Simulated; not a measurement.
A series of calculations on Si$_{2}$H$_{6}$ and related structures

### Relaxation

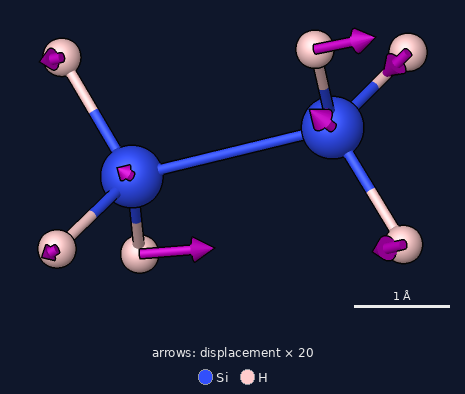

This is a relaxation of Si2H6. The starting structure is drawn; purple arrows show the displacements, magnified 20 times. The two geometries are superimposed by the best rigid fit.

A ball-and-stick model, seen at a tilt.

These are results of RKS PBE0-D4/def2-TZVP, not measurements. Set-up: force threshold 0.005 eV/Å; at most 200 steps.

> Which element moves most?

Hydrogen: up to 0.041 Å, against 0.020 Å for silicon.

> Describe the change and its energy.

An H atom moves most after the best rigid fit: 0.041 Å. By element the largest moves are H 0.041 Å, Si 0.020 Å. Over 2 geometry steps the energy falls by 0.27 kJ/mol. Largest force component: 0.14 eV/Å at the start, 0.002 eV/Å at the end.

### Relaxation

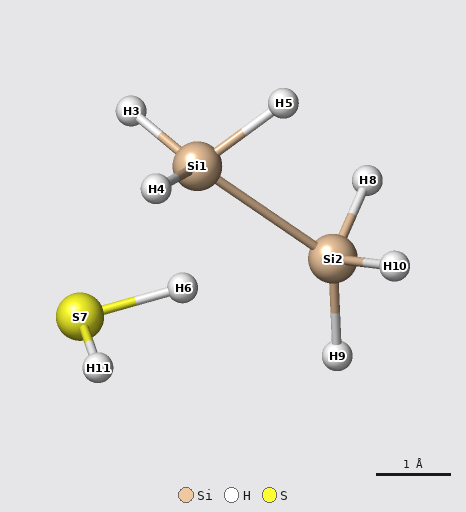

Si$_{2}$H$_{8}$S (started from a transition state, displaced along its imaginary mode), before the relaxation. The picture is a ball-and-stick view, seen at a tilt.

All numbers below come from an electronic-structure code, RKS PBE0-D4/def2-TZVP.

Input file:
```yaml
crystal:
  periodic: [false, false, false]
  atoms:
    - {symbol: Si, position_ang: [-1.117071, -0.243675, 0.197950]}
    - {symbol: Si, position_ang: [0.687002, 1.050860, -0.812087]}
    - {symbol: H, position_ang: [-1.660728, -1.396135, -0.587418]}
    - {symbol: H, position_ang: [-1.374694, -0.272809, 1.676273]}
    - {symbol: H, position_ang: [-1.796836, 0.964614, -0.288286]}
    - {symbol: H, position_ang: [0.659182, -0.802771, 0.146886]}
    - {symbol: S, position_ang: [0.762123, -2.081970, 0.820016]}
    - {symbol: H, position_ang: [0.082461, 1.181973, -2.160944]}
    - {symbol: H, position_ang: [2.159928, 0.787683, -0.972766]}
    - {symbol: H, position_ang: [0.521695, 2.277041, 0.006675]}
    - {symbol: H, position_ang: [1.076939, -1.464708, 1.973501]}
basis:
  gaussian: {orbitals: def2-TZVP}
hamiltonian: {xc: pbe0, dispersion: d4}
relax: {f_tol: 0.005, max_steps: 200}
```

Where does the relaxation end?

Answer. Over 28 accepted moves (32 points after the start) the energy falls by 33.5 kcal/mol. The largest force component goes from 1.1 to 0.0034 eV/Å. The line search rejected the trial steps at points 12, 14, 25, 27 of the run, counted from 0. The forces were under the threshold at step 18 (counted from 0), but the run went on from there. H6 moves most after the best rigid fit: 1.94 Å. By element the largest moves are H 1.94 Å, Si 0.65 Å, S 0.52 Å. Among the contacts that change: Si1–H6 1.863 → 4.298 Å, Si2–H6 2.087 → 3.982 Å, Si1–S7 2.701 → 3.842 Å, H6–S7 1.449 → 1.341 Å. Among the angles between lasting bonds that change: Si2–Si1–H5 76.6° → 108.1°, Si1–Si2–H9 132.5° → 112.1°, Si1–Si2–H8 97.0° → 110.1°.

Final geometry:

```xyz
11

Si   -1.5154    0.2248   -0.0077
Si    0.3936    1.2857   -0.8450
H    -1.7421   -1.0817   -0.6762
H    -1.4133    0.0241    1.4614
H    -2.6893    1.1025   -0.2763
H     2.0562   -2.1461    0.3009
S     1.0225   -2.4365    1.1051
H     0.2528    1.5079   -2.3099
H     1.6257    0.4865   -0.6105
H     0.5661    2.6098   -0.1868
H     1.4432   -1.5770    2.0450
```

After the run, drawn alike:

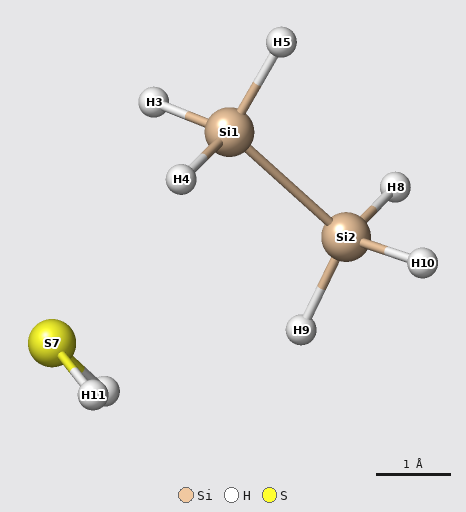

### Reaction

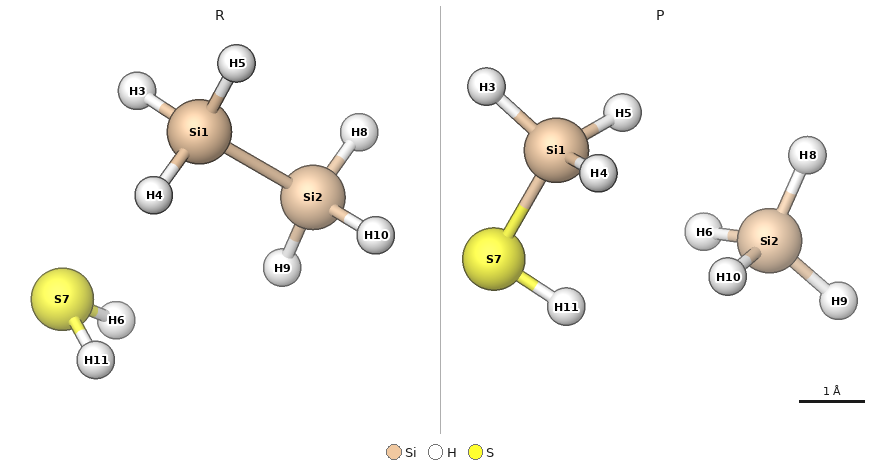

Reactant (R) and product (P) of one elementary step of Si2H8S. The picture is a ball-and-stick view, seen at a tilt.

Stationary points at PBE0-D4/def2-TZVP, single-point energies with CCSD(T)/CBS, BLYP-D4, B2PLYP, PBE-D4 (def2-TZVPP where no basis is named). The energies are electronic, without zero-point or thermal terms, and both ends are the minima reached downhill from the saddle, with any fragments still in contact. CCSD(T)/CBS stands for a frozen-core estimate: MP2 correlation extrapolated from def2-TZVPP and def2-QZVPP, CCSD(T) minus MP2 from the smaller set.

R:
```xyz
11

Si   -1.5172    0.2125   -0.0020
Si    0.3804    1.2922   -0.8410
H    -1.7353   -1.0931   -0.6751
H    -1.4088    0.0068    1.4659
H    -2.6991    1.0817   -0.2634
H     2.0745   -2.1305    0.2857
S     1.0458   -2.4325    1.0920
H     0.2332    1.5192   -2.3046
H     1.6197    0.5022   -0.6137
H     0.5442    2.6150   -0.1780
H     1.4625   -1.5734    2.0340
```

P:
```xyz
11

Si   -1.6180   -0.9208    0.6601
Si    1.3590    1.2360   -0.9996
H    -2.7975   -1.8180    0.6188
H    -1.8989    0.2529    1.5245
H    -1.3096   -0.4390   -0.7116
H     1.5935   -0.1609   -1.4425
S    -0.0390   -2.1233    1.4479
H     0.2859    1.8544   -1.8161
H     2.6107    2.0227   -1.1354
H     0.9453    1.2291    0.4294
H     0.8687   -1.1328    1.4244
```

Predict the saddle point between them and the barrier.

Answer. Counted by bonded pieces, R holds H₂S + Si₂H₆ and P holds SiH₄ + SiH₄S. From R over the saddle to P, bonds form: Si1–S7 (3.84 → 2.53 → 2.14 Å), Si2–H6 (3.98 → 1.80 → 1.48 Å). Bonds break: Si1–Si2 (2.34 → 2.57 → 4.03 Å), H6–S7 (1.34 → 1.80 → 3.86 Å). The saddle has one imaginary mode, 1089i cm⁻¹. With CCSD(T)/CBS the barrier is 51.8 kcal/mol from R and 64.4 kcal/mol from P, and P lies 12.6 kcal/mol below R.

```csv
level,barrier from R (kcal/mol),barrier from P (kcal/mol),P less R (kcal/mol)
CCSD(T)/CBS,51.8,64.4,−12.6
BLYP-D4,45.9,57.5,−11.6
B2PLYP,52.4,65.2,−12.8
PBE-D4,40.9,50.8,−9.9
```

Against CCSD(T)/CBS, B2PLYP comes closest on the barrier from R (+0.6 kcal/mol) and PBE-D4 misses most (−11.0 kcal/mol).

Saddle geometry:

```xyz
11

Si   -1.0853   -0.3832    0.2709
Si    0.7356    1.0547   -0.8270
H    -1.6915   -1.4148   -0.5973
H    -1.4153   -0.2727    1.7092
H    -1.6842    0.9045   -0.2720
H     0.6147   -0.5385    0.0121
S     0.6598   -2.1168    0.8666
H     0.0804    1.1637   -2.1515
H     2.1959    0.8122   -0.9932
H     0.5196    2.2553    0.0157
H     1.0703   -1.4642    1.9663
```

The saddle point in the same view, with dashed sticks for the bonds that form or break:

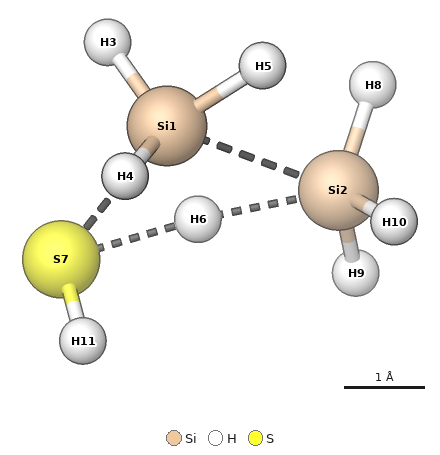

Limits of the set-up: the start holds two separate molecules, 2.8 Å apart at their closest, whose relative position is a soft coordinate.

Cost: 14 of the runs behind this (inputs of 8 to 11 atoms) took 1.8 s to 1.8 min of wall time each (median 3.7 s), on 4 threads (processor not recorded). Of these: PBE-D4/def2-TZVPP (3 runs, 11 atoms), 1.8 to 2 s each; BLYP-D4/def2-TZVPP (3 runs, 11 atoms), 1.8 to 2.2 s each; PBE0-D4/def2-TZVP relaxation (8 atoms), 3.2 s; PBE0-D4/def2-TZVP (11 atoms), 74 s; PBE0-D4/def2-TZVP vibrational analysis (3 runs, 11 atoms), 99 s to 1.8 min each. The times give a sense of scale, and aren't a controlled comparison. The program was a development build.
